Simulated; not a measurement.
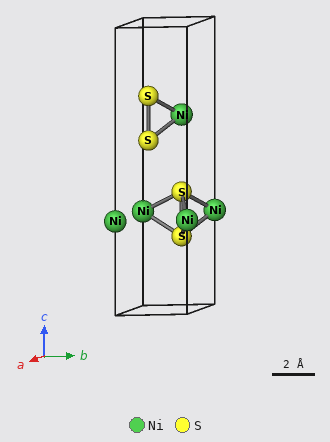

Figure 1. The starting structure (ball-and-stick view of the cell of the calculation, with the vacuum cut short, seen slightly off an axis). An atom can appear more than once, as a periodic image.

**Run report: NiS₂, geometry relaxation (part 1 of 2)**

The run: geometry relaxation of NiS₂ (slab, 6 atoms in the cell). Method and program: DFT PBE+D3(BJ), scalar-relativistic, plane waves, PAW, no spin polarisation.

The input holds or restrains some coordinates. Forces given for the steps count only the free coordinates.

## Input
```yaml
crystal:
  lattice:
    - [3.4866805295, 0.0, 0.0]
    - [-1.7433402647, 3.0195539134, 0.0]
    - [0.0, 0.0, 21.7936277888]
  atoms:
    - { symbol: Ni, position: [0.0, 0.0, 0.2566286085] }
    - { symbol: S, position: [0.3333333333, 0.6666666667, 0.3061791823] }
    - { symbol: S, position: [0.3333333333, 0.6666666667, 0.2064823738] }
    - { symbol: Ni, position: [0.3333333333, 0.6666666667, 0.4786622165] }
    - { symbol: S, position: [0.6666666667, 1.3333333333, 0.5287973481] }
    - { symbol: S, position: [0.6666666667, 1.3333333333, 0.4291048417] }
basis:
  ecutwfc: 420
kpoints:
  mp_grid: { grid: [12, 12, 1] }
hamiltonian:
  xc: pbe
  dispersion: d3bj
scf:
  occupations: { method: gaussian, width: 0.1 }
output:
  forces: true
  eigenvalues: true
relax:
  adjacent_minimum: "off"
  f_tol: 0.003
  max_steps: 20
  constraints: [{ site: 2 }, { sites: [0, 1, 3, 4, 5], fix: xy }]
efield:
  axis: 3
  dipole_correction: true
  ramp_width: 0.04
```

Run on 1 thread of Intel Xeon (Sapphire Rapids), 32 GiB of memory available, shared host.

Launch command:
```bash
dft run input.yaml --threads 1 --pin off --max-ram 3072MiB --backend cpu --events-out ev --progress --plain --runs-dir out
```

## Log
```
Engine: dft, x86_64-unknown-linux-gnu
Pseudopotentials: kind: paw
Pseudopotential: Ni, paw, valence charge 18, recommended cutoff 420 eV (normal), Ni.paw
Pseudopotential: S, paw, valence charge 6, recommended cutoff 420 eV (normal), S.paw
Functional definition: PBE
  parameter kappa = 0.804
  parameter beta = 0.06672455060314922
  exchange = pbe_x(kappa = kappa, mu = beta*pi^2/3)
  correlation = pbe_c(beta = beta)
Crystal: 6 atoms, lattice volume = 229.448 Å³
Basis set: ecut = 420 eV, 4495 PW (Γ), exchange–correlation on 48×48×300 points (8 copies of the dense FFT grid, shifted against one another)
Bands: 36, of which v1, the nominal top of the filled ones, is band 30 counted from 1 (29 counted from 0)
Symmetry: 6 space group operations
Space group: P3m1 (ITA 156), of the structure as read, at distance tolerance 6.1e-5 Å
k-points: 19 of 144 (time reversal used)
Non-local potential: Ni, projectors of the file, l = 0: 3, l = 1: 2, l = 2: 3, l = 3: 1
Non-local potential: S, projectors of the file, l = 0: 2, l = 1: 2, l = 2: 2
PAW form: soft (Blöchl's): semilocal exchange-correlation on the pseudo side does not see the compensation charge
PAW one-centre angular grid: Ni, 590 points (default); XC on 64 Gauss nodes
PAW one-centre angular grid: S, 110 points (default); XC on 64 Gauss nodes
Initial density: superposition of atomic densities (neutral atoms: chi_scale 0, normalization atom), corrected by the library's trained network
Initial wavefunctions: pseudopotential atomic-orbital guess
Functional: x = pbe(κ = 0.804, μ = 0.2195149727645171), c = pbe(β = 0.06672455060314922)
SCF iter   1: F=—  HF=-15289.776134 eV  |F-HF|=—  |Δ(HF+E_count)|=         —  Δρ=1.58e-2  dr2=5.29e-1  ethr=1.77e-3  p=-0.000 e·Å  D=-9.90e-5 V/Å  ΔV_dip=0.00 eV  dr2_dipole=2.35e-3  V_vac-E_F(+/−)=4.36/4.36 eV  ⟨swp⟩=9.2  Hψ=3472  notcnv=0
efield: sawtooth ramp at fractional position 0.8476 (placed from the atoms, in the widest stretch of the axis that holds none; the zero of the levels goes with the place), width 0.0400; the density the first Hamiltonian is built on has a dipole p = -0.000 e·Å; the dipole correction subtracts the counter field D = -9.90e-5 V/Å, which shifts the + side's vacuum level by +0.00 eV against the − side's; the planar-averaged density in the ramp window peaks in size at 5.7e-5 e/Å³
preconditioner: auto → LDOS  [metal: Δε(μ)=0.046 eV  Ē_g=7.728 eV  σ=0.100 eV  W_gap=0.25  n_scr=44 (ndim 8)  ℏωp=16.3 eV  f_vac=0.541  D(μ)=2.39/eV (n_scr^D=8)  β→1.0]
SCF iter   2: F=—  HF=-15289.727583 eV  |F-HF|=—  |Δ(HF+E_count)|=   4.86e-2  Δρ=8.30e-3  dr2=9.70e-2  ethr=8.81e-4  p=0.002 e·Å  D=1.59e-3 V/Å  ΔV_dip=-0.03 eV  dr2_dipole=1.92e-6  V_vac-E_F(+/−)=4.03/4.07 eV  ⟨swp⟩=2.1  Hψ=1110  notcnv=0  defer=9
SCF iter   3: F=—  HF=-15289.733019 eV  |F-HF|=—  |Δ(HF+E_count)|=   5.44e-3  Δρ=5.32e-3  dr2=4.19e-2  ethr=1.62e-4  p=0.001 e·Å  D=4.64e-4 V/Å  ΔV_dip=-0.01 eV  dr2_dipole=2.35e-5  V_vac-E_F(+/−)=4.08/4.09 eV  ⟨swp⟩=2.0  Hψ=1116  notcnv=0  defer=9
SCF iter   4: F=—  HF=-15289.727871 eV  |F-HF|=—  |Δ(HF+E_count)|=   5.15e-3  Δρ=1.60e-3  dr2=3.94e-3  ethr=6.99e-5  p=0.001 e·Å  D=4.24e-4 V/Å  ΔV_dip=-0.01 eV  dr2_dipole=1.22e-5  V_vac-E_F(+/−)=4.06/4.07 eV  ⟨swp⟩=2.3  Hψ=932  notcnv=0  defer=9
SCF iter   5: F=—  HF=-15289.727468 eV  |F-HF|=—  |Δ(HF+E_count)|=   4.03e-4  Δρ=3.16e-4  dr2=1.58e-4  ethr=6.57e-6  p=0.001 e·Å  D=4.56e-4 V/Å  ΔV_dip=-0.01 eV  dr2_dipole=1.67e-6  V_vac-E_F(+/−)=4.06/4.07 eV  ⟨swp⟩=2.8  Hψ=1045  notcnv=0  defer=9
SCF iter   6: F=—  HF=-15289.727475 eV  |F-HF|=—  |Δ(HF+E_count)|=   7.31e-6  Δρ=7.86e-5  dr2=9.95e-6  ethr=2.64e-7  p=0.001 e·Å  D=4.42e-4 V/Å  ΔV_dip=-0.01 eV  dr2_dipole=2.60e-7  V_vac-E_F(+/−)=4.06/4.06 eV  ⟨swp⟩=2.2  Hψ=1099  notcnv=0  defer=9
SCF iter   7: F=—  HF=-15289.727475 eV  |F-HF|=—  |Δ(HF+E_count)|=   6.05e-8  Δρ=1.06e-5  dr2=2.46e-7  ethr=1.66e-8  p=0.001 e·Å  D=4.49e-4 V/Å  ΔV_dip=-0.01 eV  dr2_dipole=2.67e-8  V_vac-E_F(+/−)=4.05/4.06 eV  ⟨swp⟩=2.3  Hψ=1067  notcnv=0  defer=9
SCF iter   8: F=-15289.727477 eV  HF=-15289.727476 eV  |F-HF|=1.05e-7  |Δ(HF+E_count)|=   1.05e-6  Δρ=4.20e-6  dr2=5.05e-8  ethr=3.75e-10  p=0.001 e·Å  D=4.48e-4 V/Å  ΔV_dip=-0.01 eV  dr2_dipole=2.39e-9  V_vac-E_F(+/−)=4.05/4.06 eV  ⟨swp⟩=9.7  Hψ=3212  notcnv=0
SCF 1 converged in 8 iterations: F = -15289.727477 eV  dr2 = 5.05e-8
  greatest PAW one-centre occupation: 1.001 electrons in one spin orbital (limit 2), on the Ni atom at site 0 (counted from 0), in its partial waves of l = 1
relax step   1: F+E_penalty+E_count = -15289.72747656 eV  Δ(F+E_penalty+E_count) = +0.000e0 eV  max|allowed force component| = 4.936e-2 eV/Å  Δτ_max = 0.0000 Å  (8 SCF iters, dr2 threshold 2.25e-7 eV, accepted)
Initial density: handed on by an earlier stage of this run
Initial wavefunctions: those handed on with the density
iter 1 solved again at ethr=8.75e-4 eV; its pass at ethr=3.10e-3 eV (dr2=5.25e-1 eV) is discarded
SCF iter   1: F=—  HF=-15289.663266 eV  |F-HF|=—  |Δ(HF+E_count)|=         —  Δρ=3.00e-2  dr2=5.28e-1  ethr=8.75e-4  p=0.001 e·Å  D=4.46e-4 V/Å  ΔV_dip=-0.01 eV  dr2_dipole=1.69e-3  V_vac-E_F(+/−)=4.08/4.09 eV  ⟨swp⟩=1.1  Hψ=3095  notcnv=0  defer=2
efield: sawtooth ramp at fractional position 0.8476 (handed on by an earlier solve), width 0.0400; the density the first Hamiltonian is built on has a dipole p = 0.001 e·Å; the dipole correction subtracts the counter field D = 4.46e-4 V/Å, which shifts the + side's vacuum level by -0.01 eV against the − side's; the planar-averaged density in the ramp window peaks in size at 2.5e-5 e/Å³
preconditioner: auto → LDOS  [metal: Δε(μ)=0.037 eV  Ē_g=7.734 eV  σ=0.100 eV  W_gap=0.20  n_scr=44 (ndim 8)  ℏωp=16.3 eV  f_vac=0.551  D(μ)=2.37/eV (n_scr^D=8)  β→1.0]
SCF iter   2: F=—  HF=-15289.773030 eV  |F-HF|=—  |Δ(HF+E_count)|=   1.10e-1  Δρ=1.52e-2  dr2=4.16e-1  ethr=8.75e-4  p=0.010 e·Å  D=7.54e-3 V/Å  ΔV_dip=-0.16 eV  dr2_dipole=3.56e-3  V_vac-E_F(+/−)=3.87/4.04 eV  ⟨swp⟩=3.3  Hψ=1416  notcnv=0  defer=2
SCF iter   3: F=—  HF=-15289.732657 eV  |F-HF|=—  |Δ(HF+E_count)|=   4.04e-2  Δρ=6.38e-3  dr2=7.58e-2  ethr=6.93e-4  p=0.002 e·Å  D=1.51e-3 V/Å  ΔV_dip=-0.03 eV  dr2_dipole=5.28e-3  V_vac-E_F(+/−)=4.06/4.09 eV  ⟨swp⟩=2.3  Hψ=1178  notcnv=0  defer=6
SCF iter   4: F=—  HF=-15289.729310 eV  |F-HF|=—  |Δ(HF+E_count)|=   3.35e-3  Δρ=1.05e-3  dr2=2.93e-3  ethr=1.26e-4  p=0.001 e·Å  D=8.77e-4 V/Å  ΔV_dip=-0.02 eV  dr2_dipole=7.68e-5  V_vac-E_F(+/−)=4.06/4.08 eV  ⟨swp⟩=2.1  Hψ=879  notcnv=0  defer=6
SCF iter   5: F=—  HF=-15289.729311 eV  |F-HF|=—  |Δ(HF+E_count)|=   1.32e-6  Δρ=3.98e-4  dr2=2.46e-4  ethr=4.89e-6  p=0.001 e·Å  D=1.09e-3 V/Å  ΔV_dip=-0.02 eV  dr2_dipole=1.02e-6  V_vac-E_F(+/−)=4.05/4.07 eV  ⟨swp⟩=2.0  Hψ=907  notcnv=0  defer=6
SCF iter   6: F=—  HF=-15289.729274 eV  |F-HF|=—  |Δ(HF+E_count)|=   3.71e-5  Δρ=6.98e-5  dr2=1.05e-5  ethr=4.10e-7  p=0.001 e·Å  D=8.84e-4 V/Å  ΔV_dip=-0.02 eV  dr2_dipole=1.53e-6  V_vac-E_F(+/−)=4.05/4.07 eV  ⟨swp⟩=2.0  Hψ=1061  notcnv=0  defer=6
SCF iter   7: F=—  HF=-15289.729358 eV  |F-HF|=—  |Δ(HF+E_count)|=   8.43e-5  Δρ=6.21e-5  dr2=1.01e-5  ethr=1.74e-8  p=0.001 e·Å  D=8.25e-4 V/Å  ΔV_dip=-0.02 eV  dr2_dipole=1.15e-6  V_vac-E_F(+/−)=4.05/4.07 eV  ⟨swp⟩=2.3  Hψ=1104  notcnv=0  defer=6
SCF iter   8: F=—  HF=-15289.729359 eV  |F-HF|=—  |Δ(HF+E_count)|=   2.53e-7  Δρ=1.36e-5  dr2=5.24e-7  ethr=1.69e-8  p=0.001 e·Å  D=7.87e-4 V/Å  ΔV_dip=-0.02 eV  dr2_dipole=6.54e-8  V_vac-E_F(+/−)=4.06/4.07 eV  ⟨swp⟩=1.0  Hψ=679  notcnv=0  defer=6
iter 9 did not close the SCF: its close was put off until two iterations running show no level that it waits for move by more than its bar (scf_convergence_deferred on its scf_iter line)
SCF iter   9: F=-15289.729359 eV  HF=-15289.729359 eV  |F-HF|=2.90e-7  |Δ(HF+E_count)|=   3.09e-7  Δρ=3.43e-6  dr2=1.65e-8  ethr=2.54e-10  p=0.001 e·Å  D=7.77e-4 V/Å  ΔV_dip=-0.02 eV  dr2_dipole=8.63e-10  V_vac-E_F(+/−)=4.06/4.07 eV  ⟨swp⟩=9.1  Hψ=2950  notcnv=0
iter 10 did not close the SCF: its close was put off until two iterations running show no level that it waits for move by more than its bar (scf_convergence_deferred on its scf_iter line)
SCF iter  10: F=-15289.729359 eV  HF=-15289.729359 eV  |F-HF|=3.95e-8  |Δ(HF+E_count)|=   2.61e-7  Δρ=1.41e-6  dr2=3.69e-9  ethr=2.75e-11  p=0.001 e·Å  D=7.76e-4 V/Å  ΔV_dip=-0.02 eV  dr2_dipole=2.24e-10  V_vac-E_F(+/−)=4.06/4.07 eV  ⟨swp⟩=2.4  Hψ=2148  notcnv=0
SCF iter  11: F=-15289.729359 eV  HF=-15289.729359 eV  |F-HF|=2.60e-9  |Δ(HF+E_count)|=   4.05e-8  Δρ=2.07e-7  dr2=8.83e-11  ethr=6.16e-12  p=0.001 e·Å  D=7.76e-4 V/Å  ΔV_dip=-0.02 eV  dr2_dipole=3.81e-12  V_vac-E_F(+/−)=4.06/4.07 eV  ⟨swp⟩=2.2  Hψ=1746  notcnv=0
SCF 2 converged in 11 iterations: F = -15289.729359 eV  dr2 = 8.83e-11
  greatest PAW one-centre occupation: 1.001 electrons in one spin orbital (limit 2), on the Ni atom at site 3 (counted from 0), in its partial waves of l = 1
relax step   2: F+E_penalty+E_count = -15289.72935919 eV  Δ(F+E_penalty+E_count) = -1.883e-3 eV  max|allowed force component| = 1.029e-1 eV/Å  Δτ_max = 0.1950 Å  (11 SCF iters, dr2 threshold 1.52e-7 eV, accepted)
SCF iter   1: F=—  HF=-15289.717519 eV  |F-HF|=—  |Δ(HF+E_count)|=         —  Δρ=1.25e-2  dr2=8.46e-2  ethr=1.27e-3  p=0.001 e·Å  D=7.73e-4 V/Å  ΔV_dip=-0.02 eV  dr2_dipole=9.20e-3  V_vac-E_F(+/−)=4.06/4.08 eV  ⟨swp⟩=4.2  Hψ=2073  notcnv=0  defer=1
efield: sawtooth ramp at fractional position 0.8476 (handed on by an earlier solve), width 0.0400; the density the first Hamiltonian is built on has a dipole p = 0.001 e·Å; the dipole correction subtracts the counter field D = 7.73e-4 V/Å, which shifts the + side's vacuum level by -0.02 eV against the − side's; the planar-averaged density in the ramp window peaks in size at 6.7e-6 e/Å³
preconditioner: auto → LDOS  [metal: Δε(μ)=0.054 eV  Ē_g=7.705 eV  σ=0.100 eV  W_gap=0.30  n_scr=44 (ndim 8)  ℏωp=16.3 eV  f_vac=0.545  D(μ)=2.57/eV (n_scr^D=8)  β→1.0]
SCF iter   2: F=—  HF=-15289.736508 eV  |F-HF|=—  |Δ(HF+E_count)|=   1.90e-2  Δρ=3.14e-3  dr2=2.40e-2  ethr=1.41e-4  p=-0.002 e·Å  D=-1.56e-3 V/Å  ΔV_dip=0.03 eV  dr2_dipole=2.28e-3  V_vac-E_F(+/−)=4.10/4.07 eV  ⟨swp⟩=2.3  Hψ=1521  notcnv=0  defer=6
SCF iter   3: F=—  HF=-15289.732305 eV  |F-HF|=—  |Δ(HF+E_count)|=   4.20e-3  Δρ=1.30e-3  dr2=3.12e-3  ethr=4.00e-5  p=0.001 e·Å  D=5.61e-4 V/Å  ΔV_dip=-0.01 eV  dr2_dipole=3.21e-4  V_vac-E_F(+/−)=4.06/4.07 eV  ⟨swp⟩=2.0  Hψ=1177  notcnv=0  defer=6
SCF iter   4: F=—  HF=-15289.732025 eV  |F-HF|=—  |Δ(HF+E_count)|=   2.81e-4  Δρ=4.68e-4  dr2=3.57e-4  ethr=5.21e-6  p=0.001 e·Å  D=4.30e-4 V/Å  ΔV_dip=-0.01 eV  dr2_dipole=6.75e-7  V_vac-E_F(+/−)=4.06/4.06 eV  ⟨swp⟩=2.0  Hψ=979  notcnv=0  defer=6
SCF iter   5: F=—  HF=-15289.731961 eV  |F-HF|=—  |Δ(HF+E_count)|=   6.35e-5  Δρ=8.79e-5  dr2=1.32e-5  ethr=5.95e-7  p=0.001 e·Å  D=4.50e-4 V/Å  ΔV_dip=-0.01 eV  dr2_dipole=5.14e-7  V_vac-E_F(+/−)=4.06/4.07 eV  ⟨swp⟩=2.1  Hψ=955  notcnv=0  defer=2
SCF iter   6: F=—  HF=-15289.731965 eV  |F-HF|=—  |Δ(HF+E_count)|=   3.91e-6  Δρ=5.87e-5  dr2=7.30e-6  ethr=2.20e-8  p=0.001 e·Å  D=5.00e-4 V/Å  ΔV_dip=-0.01 eV  dr2_dipole=9.45e-7  V_vac-E_F(+/−)=4.05/4.07 eV  ⟨swp⟩=2.1  Hψ=1045  notcnv=0  defer=2
SCF iter   7: F=—  HF=-15289.731965 eV  |F-HF|=—  |Δ(HF+E_count)|=   1.06e-7  Δρ=2.56e-5  dr2=1.36e-6  ethr=1.22e-8  p=0.001 e·Å  D=5.13e-4 V/Å  ΔV_dip=-0.01 eV  dr2_dipole=1.94e-7  V_vac-E_F(+/−)=4.05/4.07 eV  ⟨swp⟩=1.0  Hψ=678  notcnv=0  defer=2
SCF iter   8: F=-15289.731965 eV  HF=-15289.731965 eV  |F-HF|=3.69e-7  |Δ(HF+E_count)|=   1.57e-7  Δρ=4.17e-6  dr2=1.95e-8  ethr=1.10e-9  p=0.001 e·Å  D=5.32e-4 V/Å  ΔV_dip=-0.01 eV  dr2_dipole=5.12e-10  V_vac-E_F(+/−)=4.05/4.07 eV  ⟨swp⟩=8.5  Hψ=2996  notcnv=0
SCF 3 converged in 8 iterations: F = -15289.731965 eV  dr2 = 1.95e-8
relax step   3: F+E_penalty+E_count = -15289.73196523 eV  Δ(F+E_penalty+E_count) = -2.606e-3 eV  max|allowed force component| = 5.493e-2 eV/Å  Δτ_max = 0.0741 Å  (8 SCF iters, dr2 threshold 6.62e-7 eV, accepted)
SCF iter   1: F=—  HF=-15289.732010 eV  |F-HF|=—  |Δ(HF+E_count)|=         —  Δρ=8.79e-4  dr2=3.62e-4  ethr=6.25e-6  p=0.001 e·Å  D=5.32e-4 V/Å  ΔV_dip=-0.01 eV  dr2_dipole=2.81e-5  V_vac-E_F(+/−)=4.05/4.07 eV  ⟨swp⟩=2.0  Hψ=1498  notcnv=0  defer=5
efield: sawtooth ramp at fractional position 0.8476 (handed on by an earlier solve), width 0.0400; the density the first Hamiltonian is built on has a dipole p = 0.001 e·Å; the dipole correction subtracts the counter field D = 5.32e-4 V/Å, which shifts the + side's vacuum level by -0.01 eV against the − side's; the planar-averaged density in the ramp window peaks in size at 2.4e-5 e/Å³
preconditioner: auto → LDOS  [metal: Δε(μ)=0.046 eV  Ē_g=7.701 eV  σ=0.100 eV  W_gap=0.25  n_scr=44 (ndim 8)  ℏωp=16.3 eV  f_vac=0.546  D(μ)=2.77/eV (n_scr^D=10)  β→1.0]
SCF iter   2: F=—  HF=-15289.732057 eV  |F-HF|=—  |Δ(HF+E_count)|=   4.66e-5  Δρ=1.87e-4  dr2=8.76e-5  ethr=6.03e-7  p=0.000 e·Å  D=3.37e-4 V/Å  ΔV_dip=-0.01 eV  dr2_dipole=5.01e-6  V_vac-E_F(+/−)=4.06/4.06 eV  ⟨swp⟩=2.0  Hψ=1403  notcnv=0  defer=5
SCF iter   3: F=—  HF=-15289.732039 eV  |F-HF|=—  |Δ(HF+E_count)|=   1.78e-5  Δρ=3.93e-5  dr2=4.39e-6  ethr=1.46e-7  p=0.001 e·Å  D=4.65e-4 V/Å  ΔV_dip=-0.01 eV  dr2_dipole=1.95e-7  V_vac-E_F(+/−)=4.05/4.06 eV  ⟨swp⟩=2.3  Hψ=1216  notcnv=0  defer=5
SCF iter   4: F=-15289.732038 eV  HF=-15289.732039 eV  |F-HF|=5.50e-7  |Δ(HF+E_count)|=   2.49e-7  Δρ=2.22e-5  dr2=7.32e-7  ethr=1.43e-9  p=0.001 e·Å  D=4.47e-4 V/Å  ΔV_dip=-0.01 eV  dr2_dipole=8.53e-9  V_vac-E_F(+/−)=4.05/4.06 eV  ⟨swp⟩=9.1  Hψ=3334  notcnv=0
SCF 4 converged in 4 iterations: F = -15289.732038 eV  dr2 = 7.32e-7
relax step   4: F+E_penalty+E_count = -15289.73203815 eV  Δ(F+E_penalty+E_count) = -7.292e-5 eV  max|allowed force component| = 4.601e-2 eV/Å  Δτ_max = 0.0051 Å  (4 SCF iters, dr2 threshold 8.59e-7 eV, accepted)
SCF iter   1: F=—  HF=-15289.732197 eV  |F-HF|=—  |Δ(HF+E_count)|=         —  Δρ=1.43e-3  dr2=1.10e-3  ethr=1.55e-5  p=0.001 e·Å  D=4.47e-4 V/Å  ΔV_dip=-0.01 eV  dr2_dipole=4.54e-6  V_vac-E_F(+/−)=4.05/4.06 eV  ⟨swp⟩=2.2  Hψ=1512  notcnv=0  defer=6
efield: sawtooth ramp at fractional position 0.8476 (handed on by an earlier solve), width 0.0400; the density the first Hamiltonian is built on has a dipole p = 0.001 e·Å; the dipole correction subtracts the counter field D = 4.47e-4 V/Å, which shifts the + side's vacuum level by -0.01 eV against the − side's; the planar-averaged density in the ramp window peaks in size at 2.6e-5 e/Å³
preconditioner: auto → LDOS  [metal: Δε(μ)=0.049 eV  Ē_g=7.713 eV  σ=0.100 eV  W_gap=0.27  n_scr=44 (ndim 8)  ℏωp=16.3 eV  f_vac=0.546  D(μ)=2.72/eV (n_scr^D=10)  β→1.0]
SCF iter   2: F=—  HF=-15289.732360 eV  |F-HF|=—  |Δ(HF+E_count)|=   1.63e-4  Δρ=3.70e-4  dr2=2.65e-4  ethr=1.84e-6  p=0.000 e·Å  D=3.02e-4 V/Å  ΔV_dip=-0.01 eV  dr2_dipole=3.98e-5  V_vac-E_F(+/−)=4.04/4.04 eV  ⟨swp⟩=2.0  Hψ=1350  notcnv=0  defer=6
SCF iter   3: F=—  HF=-15289.732269 eV  |F-HF|=—  |Δ(HF+E_count)|=   9.10e-5  Δρ=1.44e-4  dr2=3.85e-5  ethr=4.42e-7  p=0.000 e·Å  D=8.19e-5 V/Å  ΔV_dip=-0.00 eV  dr2_dipole=1.84e-6  V_vac-E_F(+/−)=4.04/4.04 eV  ⟨swp⟩=2.0  Hψ=1031  notcnv=0  defer=6
SCF iter   4: F=—  HF=-15289.732267 eV  |F-HF|=—  |Δ(HF+E_count)|=   1.66e-6  Δρ=3.77e-5  dr2=2.26e-6  ethr=6.42e-8  p=0.000 e·Å  D=3.43e-5 V/Å  ΔV_dip=-0.00 eV  dr2_dipole=1.06e-10  V_vac-E_F(+/−)=4.04/4.04 eV  ⟨swp⟩=2.2  Hψ=915  notcnv=0  defer=6
SCF iter   5: F=-15289.732269 eV  HF=-15289.732269 eV  |F-HF|=2.82e-7  |Δ(HF+E_count)|=   1.03e-6  Δρ=7.69e-6  dr2=9.90e-8  ethr=1.01e-9  p=0.000 e·Å  D=1.93e-5 V/Å  ΔV_dip=-0.00 eV  dr2_dipole=2.35e-9  V_vac-E_F(+/−)=4.04/4.04 eV  ⟨swp⟩=9.4  Hψ=3329  notcnv=0
SCF 5 converged in 5 iterations: F = -15289.732269 eV  dr2 = 9.90e-8
relax step   5: F+E_penalty+E_count = -15289.73226880 eV  Δ(F+E_penalty+E_count) = -2.307e-4 eV  max|allowed force component| = 3.149e-3 eV/Å  Δτ_max = 0.0074 Å  (5 SCF iters, dr2 threshold 6.03e-7 eV, accepted)
iter 1 solved again at ethr=1.61e-10 eV; its pass at ethr=3.10e-3 eV (dr2=9.69e-8 eV) is discarded
```

The PBE+D3(BJ) relaxation behind this (6 atoms in its input) needed 54 s on one thread of Intel Xeon Platinum 8488C (Sapphire Rapids). The machine was shared with other jobs. The program was a development build.
